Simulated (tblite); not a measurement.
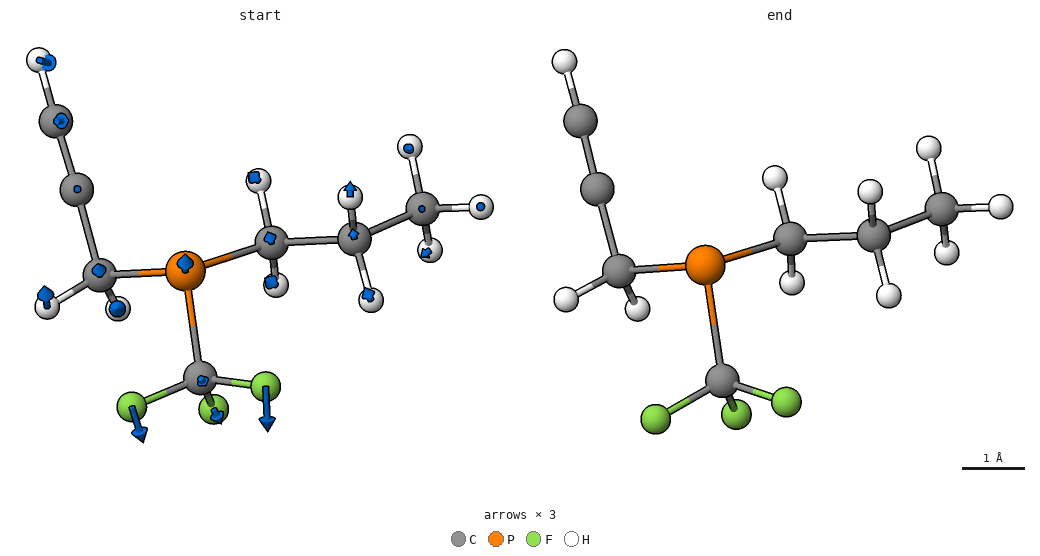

The structure of C7H10F3P before (left) and after (right) a relaxation, at one scale. The blue arrows give the displacements, magnified 3 times.

A ball-and-stick model, seen at a tilt.

The calculation used tblite, GFN2-xTB geometry optimisation, gas phase. 

Q: What changed between the two?

A: The atom that moves furthest after the best rigid fit is an F atom (0.27 Å). Largest moves by element: F 0.27 Å, H 0.20 Å, P 0.14 Å, C 0.13 Å. Some distances before and after: C–P 1.759 → 1.898 Å, C–C 1.473 → 1.444 Å, C–P 1.847 → 1.869 Å, C–F 1.330 → 1.346 Å. Among the angles between lasting bonds that change: P–C–F 107.8° → 114.5°, P–C–F 105.9° → 112.1°, F–C–F 112.5° → 106.4°. After 82 geometry steps the energy has fallen by 0.584 eV. The run took 0.73 s on 1 thread of Intel(R) Xeon(R) Platinum 8488C, on a shared host.
